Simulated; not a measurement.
**CH4BSi with multiplicity 2: molecular dynamics**

Aim: follow the molecule's vibrations and see whether its bonds hold. The start is relaxed first. Runs: 53 steps of 0.25 fs under a Nosé-Hoover thermostat at 1000 K; 100 steps of 1 fs under a Langevin thermostat, set from 700 K to 2100 K by a schedule; 40 steps of 2.5 fs under a Langevin thermostat at 1500 K. SMILES of the start: [CH]=B[SiH3].

Program: an electronic-structure code. Level of theory: UKS r2SCANh-D4/def2-SVP. These are calculated values, not measurements.

### 1 The system as given

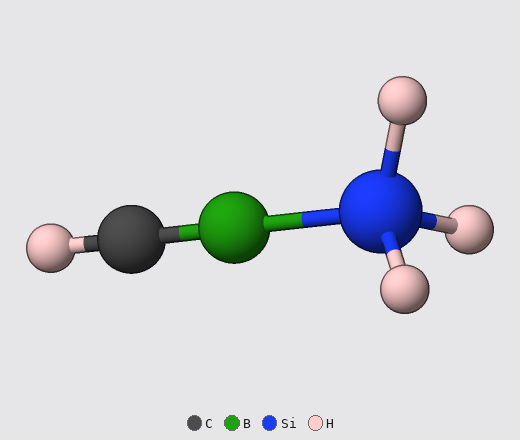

The starting structure, seen from a chosen angle (carbon dark grey, boron green, silicon blue, hydrogen pink).

Coordinates:

```xyz
7

C    -1.5427   -1.5236   -0.0635
B    -0.5822   -0.5712   -0.0229
Si    0.7914    0.7811    0.0326
H    -2.2973   -2.2685   -0.0917
H     0.8205    1.6372   -1.1697
H     0.6542    1.7149    1.1679
H     2.1562    0.2302    0.1473
```

### 2 Preparing the start

input.yaml

```yaml
crystal:
  periodic: [false, false, false]
  atoms:
    - { symbol: C, position_ang: [-1.54274, -1.52363, -0.06354] }
    - { symbol: B, position_ang: [-0.58224, -0.57118, -0.02291] }
    - { symbol: Si, position_ang: [0.79142, 0.78107, 0.03263] }
    - { symbol: H, position_ang: [-2.29725, -2.26855, -0.09168] }
    - { symbol: H, position_ang: [0.82046, 1.63718, -1.16972] }
    - { symbol: H, position_ang: [0.65419, 1.7149, 1.16788] }
    - { symbol: H, position_ang: [2.15617, 0.23021, 0.14734] }
magnetization:
  spin_polarized: true
  initial_magnetization: 1
basis:
  gaussian: { orbitals: def2-SVP }
hamiltonian:
  xc: r2scanh
  dispersion: d4
relax:
  f_tol: 0.02
  max_steps: 40
```

The run is started by

```
> dft run input.yaml --threads 2 --pin off --max-ram 3072MiB --backend cpu --events-out ev --progress --plain --runs-dir out
```

What it wrote:

```text
Warning: RAYON_NUM_THREADS=2 ignored (pool sized by the plan → 2); use --threads N
The last accepted step is kept in <dir> (removed where the run ends without a failure and the disk answers)
Engine: dft, aarch64-unknown-linux-gnu
Functional definition: r2SCANh
  parameter a = 0.1
  parameter k0 = 0.174
  parameter k1 = 0.065
  parameter a1 = 4.9479
  exchange = (1 - a)*r2scan_x(k0 = k0, k1 = k1, a1 = a1) + a*exact_x
  correlation = r2scan_c
718 factors; integrals over basis functions are off by at most 3.6e-4 eV
mean field evaluation 1: about -9643.5498 eV, gradient 2.1e1 eV
mean field evaluation 2: about -9639.7334 eV, gradient 3.1e1 eV
mean field evaluation 4: about -9646.3439 eV, gradient 1.5e0 eV
mean field evaluation 8: about -9646.3688 eV, gradient 9.0e-2 eV
mean field evaluation 16: about -9646.3691 eV, gradient 5.4e-4 eV
mean field evaluation 32: about -9646.3690 eV, gradient 1.3e-3 eV
mean field evaluation 64: about -9646.3617 eV, gradient 1.1e0 eV
mean field -9646.36909322 eV, -354.4975256320 hartree, gradient 2.9e-6 eV, S^2 0.756193; 2 other end points of the search recorded, 0 dependent functions left out
the calculation of the forces begins
reference -9646.36910289 eV, -354.4975259873 hartree; 15, 14 occupied and 51, 52 virtual orbitals, 718 factors
relax step   1: F+E_penalty+E_count = -9646.39739357 eV  Δ(F+E_penalty+E_count) = +0.000e0 eV  max|allowed force component| = 6.760e-1 eV/Å  Δτ_max = 0.0000 Å  (244 SCF iters, accepted)
these checks for a lower state are left out or cut short: starts, cluster_reference, orbital_swaps, neighbouring_geometries, increment
718 factors; integrals over basis functions are off by at most 3.9e-4 eV
mean field evaluation 96: about -9646.4325 eV, gradient 6.8e-5 eV
mean field -9646.43254265 eV, -354.4998573555 hartree, gradient 8.4e-9 eV, S^2 0.756540; 0 other end points of the search recorded, 0 dependent functions left out
the calculation of the forces begins
reference -9646.43255237 eV, -354.4998577127 hartree; 15, 14 occupied and 51, 52 virtual orbitals, 718 factors
relax step   2: F+E_penalty+E_count = -9646.46081277 eV  Δ(F+E_penalty+E_count) = -6.342e-2 eV  max|allowed force component| = 2.021e-1 eV/Å  Δτ_max = 0.0678 Å  (118 SCF iters, accepted)
these checks for a lower state are left out or cut short: starts, cluster_reference, orbital_swaps, neighbouring_geometries, increment
718 factors; integrals over basis functions are off by at most 4.2e-4 eV
mean field -9646.43664627 eV, -354.5000081607 hartree, gradient 6.0e-6 eV, S^2 0.756643; 0 other end points of the search recorded, 0 dependent functions left out
the calculation of the forces begins
reference -9646.43665601 eV, -354.5000085186 hartree; 15, 14 occupied and 51, 52 virtual orbitals, 718 factors
relax step   3: F+E_penalty+E_count = -9646.46484352 eV  Δ(F+E_penalty+E_count) = -4.031e-3 eV  max|allowed force component| = 2.641e-2 eV/Å  Δτ_max = 0.0204 Å  (72 SCF iters, accepted)
these checks for a lower state are left out or cut short: starts, cluster_reference, orbital_swaps, neighbouring_geometries, increment
718 factors; integrals over basis functions are off by at most 4.2e-4 eV
mean field evaluation 128: about -9646.4368 eV, gradient 1.5e-5 eV
mean field -9646.43684558 eV, -354.5000154854 hartree, gradient 2.6e-6 eV, S^2 0.756637; 0 other end points of the search recorded, 0 dependent functions left out
the calculation of the forces begins
reference -9646.43685532 eV, -354.5000158432 hartree; 15, 14 occupied and 51, 52 virtual orbitals, 718 factors
relax step   4: F+E_penalty+E_count = -9646.46504731 eV  Δ(F+E_penalty+E_count) = -2.038e-4 eV  max|allowed force component| = 1.517e-2 eV/Å  Δτ_max = 0.0055 Å  (115 SCF iters, accepted)
these checks for a lower state are left out or cut short: starts, cluster_reference, orbital_swaps, neighbouring_geometries, increment
718 factors; integrals over basis functions are off by at most 4.1e-4 eV
mean field evaluation 160: about -9646.4370 eV, gradient 2.5e-5 eV
mean field -9646.43701541 eV, -354.5000217264 hartree, gradient 1.7e-6 eV, S^2 0.756639; 0 other end points of the search recorded, 0 dependent functions left out
the calculation of the forces begins
reference -9646.43702514 eV, -354.5000220842 hartree; 15, 14 occupied and 51, 52 virtual orbitals, 718 factors
relax step   5: F+E_penalty+E_count = -9646.46522074 eV  Δ(F+E_penalty+E_count) = -1.734e-4 eV  max|allowed force component| = 1.076e-2 eV/Å  Δτ_max = 0.0106 Å  (69 SCF iters, accepted)
these checks for a lower state are left out or cut short: starts, cluster_reference, orbital_swaps, neighbouring_geometries, increment
718 factors; integrals over basis functions are off by at most 4.1e-4 eV
mean field -9646.43704758 eV, -354.5000229088 hartree, gradient 2.5e-6 eV, S^2 0.756645; 0 other end points of the search recorded, 0 dependent functions left out
the calculation of the forces begins
reference -9646.43705732 eV, -354.5000232666 hartree; 15, 14 occupied and 51, 52 virtual orbitals, 718 factors
relax step   6: F+E_penalty+E_count = -9646.46525308 eV  Δ(F+E_penalty+E_count) = -3.234e-5 eV  max|allowed force component| = 3.039e-3 eV/Å  Δτ_max = 0.0052 Å  (68 SCF iters, accepted)
718 factors; integrals over basis functions are off by at most 4.1e-4 eV
mean field evaluation 192: about -9646.4369 eV, gradient 5.0e-2 eV
mean field evaluation 224: about -9646.4287 eV, gradient 1.1e0 eV
mean field -9646.43704758 eV, -354.5000229088 hartree, gradient 2.5e-6 eV, S^2 0.756645; 3 other end points of the search recorded, 0 dependent functions left out
the calculation of the forces begins
reference -9646.43705732 eV, -354.5000232666 hartree; 15, 14 occupied and 51, 52 virtual orbitals, 718 factors
Total energy: -9646.46526281 eV, -354.5010597994 hartree
Atom 0 at    -1.547832    -1.522776    -0.070421 Å, force    -0.001844    -0.000703     0.002536 eV/Å
Atom 1 at    -0.567327    -0.571407    -0.001662 Å, force    -0.000407    -0.002468    -0.001454 eV/Å
Atom 2 at     0.838182     0.814439     0.054211 Å, force    -0.002105    -0.002037    -0.000184 eV/Å
Atom 3 at    -2.322266    -2.273886    -0.122898 Å, force     0.001351     0.001629    -0.001196 eV/Å
Atom 4 at     0.755048     1.600550    -1.212865 Å, force    -0.000127     0.002152    -0.003039 eV/Å
Atom 5 at     0.646521     1.744465     1.204179 Å, force     0.001296     0.000684     0.001755 eV/Å
Atom 6 at     2.197683     0.208615     0.149455 Å, force     0.001837     0.000742     0.001581 eV/Å
Dipole moment:    -0.052155    -0.052378    -0.000888 e Å
```

It took 2.1 min on 2 threads of Arm Neoverse N1, shared host; peak memory 0.2 GiB.

The steps of the relaxation:

| step | energy from step 1 (eV) | largest force component (eV/Å) |
| --- | --- | --- |
| 1 | 0.0000 | 0.6760 |
| 2 | -0.0634 | 0.2021 |
| 3 | -0.0675 | 0.0264 |
| 4 | -0.0677 | 0.0152 |
| 5 | -0.0678 | 0.0108 |
| 6 | -0.0679 | 0.0030 |

Step 1 is the start.

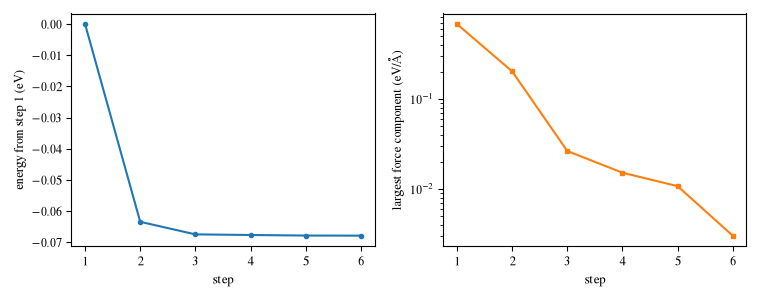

Energy and largest force along the relaxation.

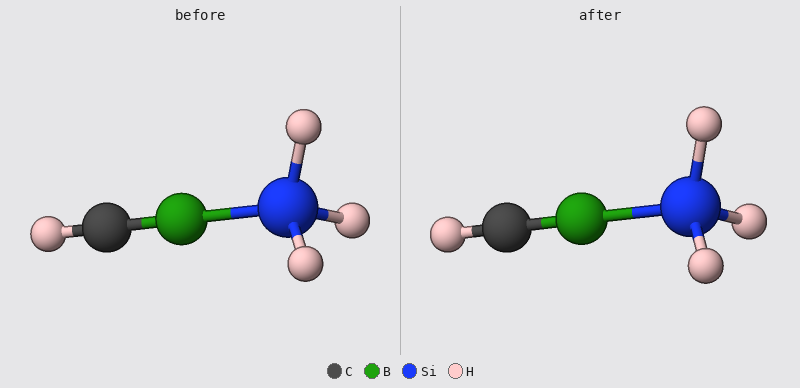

Before and after, at one scale.

After: Bond lengths: C1–B2 1.368 Å, B2–Si3 1.975 Å, C1–H4 1.080 Å, Si3–H5 1.493 Å, Si3–H6 1.491 Å, Si3–H7 1.491 Å. Angles: C1–B2–Si3 178.7°, B2–C1–H4 179.9°, B2–Si3–H5 107.8°, B2–Si3–H6 111.6°, B2–Si3–H7 111.4°, H5–Si3–H6 108.6°, H5–Si3–H7 108.6°, H6–Si3–H7 108.7°.

### 3 Run 1

53 steps of 0.25 fs under a Nosé-Hoover thermostat at 1000 K, from the relaxed start.

input.yaml

```yaml
crystal:
  periodic: [false, false, false]
  atoms:
    - { symbol: C, position_ang: [-1.547832, -1.522776, -0.070421] }
    - { symbol: B, position_ang: [-0.567327, -0.571407, -0.001662] }
    - { symbol: Si, position_ang: [0.838182, 0.814439, 0.054211] }
    - { symbol: H, position_ang: [-2.322266, -2.273886, -0.122898] }
    - { symbol: H, position_ang: [0.755048, 1.60055, -1.212865] }
    - { symbol: H, position_ang: [0.646521, 1.744465, 1.204179] }
    - { symbol: H, position_ang: [2.197683, 0.208615, 0.149455] }
magnetization:
  spin_polarized: true
  initial_magnetization: 1
basis:
  gaussian: { orbitals: def2-SVP }
hamiltonian:
  xc: r2scanh
  dispersion: d4
md:
  timestep: 0.25
  n_steps: 53
  ensemble: nvt_nose_hoover
  temperature: 1000.0
  initial_velocities: maxwell_boltzmann
  seed: 913170
```

The run is started by

```
> dft run input.yaml --threads 2 --pin off --max-ram 3072MiB --backend cpu --events-out ev --progress --plain --runs-dir out
```

What it wrote, cut to the lines that bear on the results:

```text
Warning: RAYON_NUM_THREADS=2 ignored (pool sized by the plan → 2); use --threads N
[...]
Functional definition: r2SCANh
[...]
723 factors; integrals over basis functions are off by at most 2.2e-4 eV
[...]
mean field -9646.43704791 eV, -354.5000229210 hartree, gradient 3.5e-6 eV, S^2 0.756645; 2 other end points of the search recorded, 0 dependent functions left out
[...]
reference -9646.43705765 eV, -354.5000232788 hartree; 15, 14 occupied and 51, 52 virtual orbitals, 723 factors
md step     0: t =     0.00 fs  T =  1000.0 K  F+E_penalty+E_count = -9646.46525341 eV  E_kin = 0.646300 eV  conserved = -9645.81895341 eV  (157 SCF iters)
[...]
md step    13: t =     3.25 fs  T =   568.1 K  F+E_penalty+E_count = -9646.18540376 eV  E_kin = 0.367168 eV  conserved = -9645.81828346 eV  (66 SCF iters)
[...]
md step    52: t =    13.00 fs  T =   281.7 K  F+E_penalty+E_count = -9645.99904921 eV  E_kin = 0.182058 eV  conserved = -9645.81844899 eV  (55 SCF iters)
[...]
md step    53: t =    13.25 fs  T =   311.8 K  F+E_penalty+E_count = -9646.01848097 eV  E_kin = 0.201492 eV  conserved = -9645.81850281 eV  (82 SCF iters)
Total energy: -9646.01849059 eV, -354.4846412231 hartree
Atom 0 at    -1.527350    -1.439786    -0.003370 Å, force     0.567823     0.235696    -0.701892 eV/Å
Atom 1 at    -0.416596    -0.610831    -0.063926 Å, force    -2.765750    -1.958620     0.211731 eV/Å
Atom 2 at     0.777282     0.787588     0.058826 Å, force     2.304722     1.562660    -1.805275 eV/Å
Atom 3 at    -2.362371    -2.037734    -0.362631 Å, force     0.109364    -0.015331     0.378499 eV/Å
Atom 4 at     0.726054     1.714428    -1.223147 Å, force     0.174874    -0.929970     0.895114 eV/Å
Atom 5 at     0.638452     1.711669     1.135742 Å, force    -0.241793     0.696975     1.183103 eV/Å
Atom 6 at     2.111110     0.073413     0.208101 Å, force    -0.149240     0.408590    -0.161280 eV/Å
Dipole moment:    -0.068255    -0.062601    -0.038125 e Å
```

Wall time 11 min (2 threads of Arm Neoverse N1, shared host); peak memory 0.2 GiB.

### 4 What the atoms did

The trajectory, every 4 steps (energies from step 0):

| time (fs) | T (K) | potential energy change (meV/atom) | conserved energy change (meV/atom) |
| --- | --- | --- | --- |
| 0.0 | 1000 | 0.0 | 0.00 |
| 1.0 | 930 | 6.5 | 0.01 |
| 2.0 | 760 | 22.2 | 0.05 |
| 3.0 | 595 | 37.5 | 0.09 |
| 4.0 | 534 | 43.1 | 0.09 |
| 5.0 | 580 | 38.9 | 0.06 |
| 6.0 | 655 | 31.9 | 0.03 |
| 7.0 | 681 | 29.6 | 0.02 |
| 8.0 | 626 | 34.6 | 0.03 |
| 9.0 | 502 | 46.2 | 0.04 |
| 10.0 | 348 | 60.4 | 0.07 |
| 11.0 | 230 | 71.4 | 0.09 |
| 12.0 | 204 | 73.7 | 0.09 |
| 13.0 | 282 | 66.6 | 0.07 |
| 13.2 | 312 | 63.8 | 0.06 |

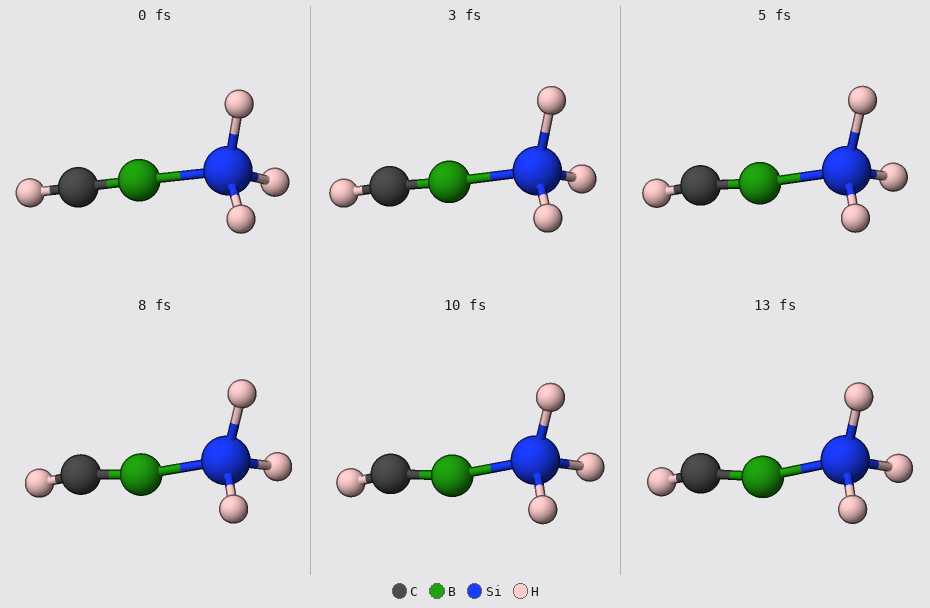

Six frames of the run, seen from a chosen angle. Sticks join atoms within a bonding distance in each frame.

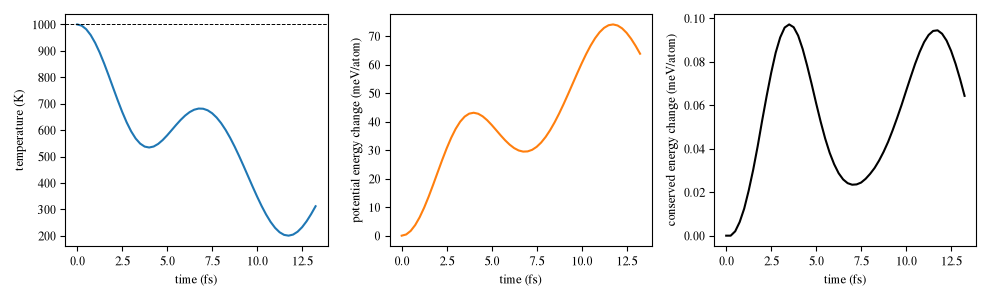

Traces against time; each panel has its own scale. The dashed line is the set temperature.

### 5 Snapshots as a file

Positions (Å) and forces (eV/Å):

```xyz
7
time_fs=1.8 T=807 dE=0.1253
C    -1.535   -1.502   -0.059   -0.978   -0.912   -0.194
B    -0.553   -0.584   -0.012    0.853    0.884    0.169
Si    0.829    0.808    0.050   -0.268    0.065    2.061
H    -2.320   -2.231   -0.171   -0.053   -0.081    0.068
H     0.744    1.583   -1.129   -0.038    0.863   -1.470
H     0.642    1.801    1.231    0.104   -0.689   -0.647
H     2.158    0.189    0.163    0.381   -0.130    0.014
7
time_fs=3.2 T=568 dE=0.2798
C    -1.525   -1.486   -0.049   -1.708   -1.577   -0.316
B    -0.539   -0.593   -0.021    1.399    1.440    0.260
Si    0.821    0.803    0.049   -0.294    0.133    2.938
H    -2.319   -2.197   -0.211   -0.052   -0.090    0.130
H     0.733    1.586   -1.089   -0.030    1.284   -2.150
H     0.641    1.835    1.240    0.124   -1.015   -0.870
H     2.133    0.169    0.175    0.561   -0.175    0.008
7
time_fs=5.0 T=580 dE=0.2720
C    -1.518   -1.471   -0.038   -2.034   -1.849   -0.418
B    -0.520   -0.600   -0.030    1.454    1.545    0.295
Si    0.811    0.797    0.050   -0.010    0.809    2.251
H    -2.320   -2.159   -0.254   -0.067   -0.108    0.198
H     0.721    1.623   -1.097    0.067    0.765   -1.485
H     0.642    1.846    1.227    0.092   -1.084   -0.803
H     2.118    0.141    0.189    0.498   -0.076   -0.038
7
time_fs=6.5 T=677 dE=0.2092
C    -1.516   -1.462   -0.030   -1.733   -1.571   -0.467
B    -0.500   -0.602   -0.037    0.903    1.085    0.282
Si    0.803    0.792    0.052    0.486    1.527    0.879
H    -2.322   -2.129   -0.286   -0.117   -0.157    0.232
H     0.711    1.672   -1.139    0.174   -0.117   -0.344
H     0.646    1.832    1.198    0.028   -0.866   -0.481
H     2.116    0.116    0.200    0.260    0.099   -0.101
7
time_fs=8.2 T=601 dE=0.2591
C    -1.517   -1.454   -0.021   -0.940   -0.901   -0.502
B    -0.475   -0.603   -0.045   -0.231    0.122    0.247
Si    0.794    0.789    0.056    1.234    1.821   -0.707
H    -2.327   -2.098   -0.317   -0.164   -0.202    0.250
H     0.705    1.726   -1.196    0.244   -0.895    0.656
H     0.650    1.792    1.152   -0.086   -0.254    0.227
H     2.121    0.089    0.209   -0.058    0.310   -0.171
7
time_fs=10.0 T=348 dE=0.4227
C    -1.521   -1.449   -0.013   -0.126   -0.255   -0.560
B    -0.450   -0.603   -0.052   -1.460   -0.914    0.216
Si    0.786    0.787    0.059    1.930    1.547   -1.980
H    -2.338   -2.073   -0.341   -0.117   -0.171    0.282
H     0.706    1.755   -1.236    0.253   -1.232    1.119
H     0.652    1.746    1.113   -0.216    0.579    1.131
H     2.125    0.072    0.215   -0.264    0.446   -0.209
7
time_fs=11.5 T=203 dE=0.5168
C    -1.524   -1.445   -0.008    0.343    0.093   -0.632
B    -0.432   -0.605   -0.058   -2.285   -1.593    0.203
Si    0.781    0.787    0.060    2.293    1.353   -2.456
H    -2.349   -2.056   -0.355   -0.005   -0.092    0.330
H     0.712    1.751   -1.244    0.229   -1.237    1.187
H     0.649    1.718    1.105   -0.281    1.000    1.575
H     2.122    0.067    0.214   -0.293    0.476   -0.207
7
time_fs=13.2 T=312 dE=0.4468
C    -1.527   -1.440   -0.003    0.568    0.236   -0.702
B    -0.417   -0.611   -0.064   -2.766   -1.959    0.212
Si    0.777    0.788    0.059    2.305    1.563   -1.805
H    -2.362   -2.038   -0.363    0.109   -0.015    0.379
H     0.726    1.714   -1.223    0.175   -0.930    0.895
H     0.638    1.712    1.136   -0.242    0.697    1.183
H     2.111    0.073    0.208   -0.149    0.409   -0.161
```

Reading of run 1. Against a set 1000 K the second half averages 407 K, going from 682 to 312 K over that half; 55 meV/atom has gone into potential energy, and a thermostat that acts over some 100 fs has not made it up in 13 fs. The conserved energy strays from its start by at most 0.10 meV/atom, 0.2 % of the mean kinetic energy, so a step of 0.25 fs is short enough over this time. The bonding pattern survives the run.

### 6 Run 2

100 steps of 1 fs under a Langevin thermostat, set from 700 K to 2100 K by a schedule, from the relaxed start.

input.yaml, as its differences from that of step 3:

```diff
@@ -19,7 +19,11 @@
 md:
-  timestep: 0.25
-  n_steps: 53
-  ensemble: nvt_nose_hoover
-  temperature: 1000.0
+  timestep: 1.0
+  n_steps: 100
+  ensemble: nvt_langevin
+  temperature: 700.0
   initial_velocities: maxwell_boltzmann
-  seed: 913170
+  seed: 63042
+  friction: 0.01
+  temperature_schedule:
+    - { n_steps: 25, end_temperature: 700.0 }
+    - { n_steps: 75, end_temperature: 2100.0 }
```

The run is started by

```
> dft run input.yaml --threads 2 --pin off --max-ram 3072MiB --backend cpu --events-out ev --progress --plain --runs-dir out
```

What it wrote, cut to the lines that bear on the results:

```text
Warning: RAYON_NUM_THREADS=2 ignored (pool sized by the plan → 2); use --threads N
[...]
Functional definition: r2SCANh
[...]
723 factors; integrals over basis functions are off by at most 2.2e-4 eV
[...]
mean field -9646.43704791 eV, -354.5000229210 hartree, gradient 3.5e-6 eV, S^2 0.756645; 2 other end points of the search recorded, 0 dependent functions left out
[...]
reference -9646.43705765 eV, -354.5000232788 hartree; 15, 14 occupied and 51, 52 virtual orbitals, 723 factors
md step     0: t =     0.00 fs  T =   600.0 K (target 700.0 K)  F+E_penalty+E_count = -9646.46525341 eV  E_kin = 0.542892 eV  (157 SCF iters)
[...]
md step    12: t =    12.00 fs  T =   424.0 K (target 700.0 K)  F+E_penalty+E_count = -9646.33092873 eV  E_kin = 0.383653 eV  (72 SCF iters, 3 dispersion substeps)
[...]
md step    24: t =    24.00 fs  T =   605.3 K (target 700.0 K)  F+E_penalty+E_count = -9646.32785291 eV  E_kin = 0.547690 eV  (117 SCF iters, 3 dispersion substeps)
[...]
md step    36: t =    36.00 fs  T =   589.6 K (target 896.0 K)  F+E_penalty+E_count = -9646.32610572 eV  E_kin = 0.533474 eV  (72 SCF iters, 3 dispersion substeps)
[...]
md step    48: t =    48.00 fs  T =   500.7 K (target 1120.0 K)  F+E_penalty+E_count = -9646.27513031 eV  E_kin = 0.453030 eV  (120 SCF iters, 3 dispersion substeps)
md step    49: t =    49.00 fs  T =   471.0 K (target 1138.7 K)  F+E_penalty+E_count = -9646.23438586 eV  E_kin = 0.426136 eV  (75 SCF iters, 3 dispersion substeps)
md step    50: t =    50.00 fs  T =   516.4 K (target 1157.3 K)  F+E_penalty+E_count = -9646.20271208 eV  E_kin = 0.467255 eV  (109 SCF iters, 3 dispersion substeps)
```

### 7 The log goes on: dynamics from the start

Output, continued, cut to the lines that bear on the results:

```text
md step    51: t =    51.00 fs  T =   511.5 K (target 1176.0 K)  F+E_penalty+E_count = -9646.19655533 eV  E_kin = 0.462839 eV  (153 SCF iters, 3 dispersion substeps)
[...]
md step    63: t =    63.00 fs  T =   799.9 K (target 1400.0 K)  F+E_penalty+E_count = -9646.18054417 eV  E_kin = 0.723807 eV  (110 SCF iters, 3 dispersion substeps)
[...]
md step    75: t =    75.00 fs  T =   642.7 K (target 1624.0 K)  F+E_penalty+E_count = -9645.91297093 eV  E_kin = 0.581539 eV  (103 SCF iters, 3 dispersion substeps)
[...]
md step    87: t =    87.00 fs  T =  1269.8 K (target 1848.0 K)  F+E_penalty+E_count = -9645.97939530 eV  E_kin = 1.148943 eV  (59 SCF iters, 3 dispersion substeps)
[...]
md step    99: t =    99.00 fs  T =  1093.5 K (target 2072.0 K)  F+E_penalty+E_count = -9645.82593924 eV  E_kin = 0.989393 eV  (63 SCF iters, 3 dispersion substeps)
[...]
md step   100: t =   100.00 fs  T =   984.5 K (target 2090.7 K)  F+E_penalty+E_count = -9645.81220370 eV  E_kin = 0.890768 eV  (81 SCF iters, 3 dispersion substeps)
Total energy: -9645.81221330 eV, -354.4770606723 hartree
Atom 0 at    -1.333601    -0.951619     1.228476 Å, force    -0.035185     0.287330     0.118141 eV/Å
Atom 1 at    -0.611452    -0.110074     0.508881 Å, force     0.112809     0.853054    -1.194484 eV/Å
Atom 2 at     0.783760     0.706406    -0.425558 Å, force     2.547868    -0.922205     0.918214 eV/Å
Atom 3 at    -1.844392    -1.690032     1.699476 Å, force    -1.672817    -2.102745     1.560921 eV/Å
Atom 4 at     1.805106    -0.431118    -0.828890 Å, force    -0.757909     0.993143     0.270875 eV/Å
Atom 5 at     0.635267     1.581142    -1.557819 Å, force    -0.211767     0.814835    -0.534445 eV/Å
Atom 6 at     1.318491     1.302048     0.929003 Å, force     0.017001     0.076588    -1.139223 eV/Å
Dipole moment:    -0.047312    -0.002863    -0.029576 e Å
```

Run time: 20 min. Hardware: 2 threads of Arm Neoverse N1, shared host; peak memory 0.21 GiB.

[end of part 1 of 2]
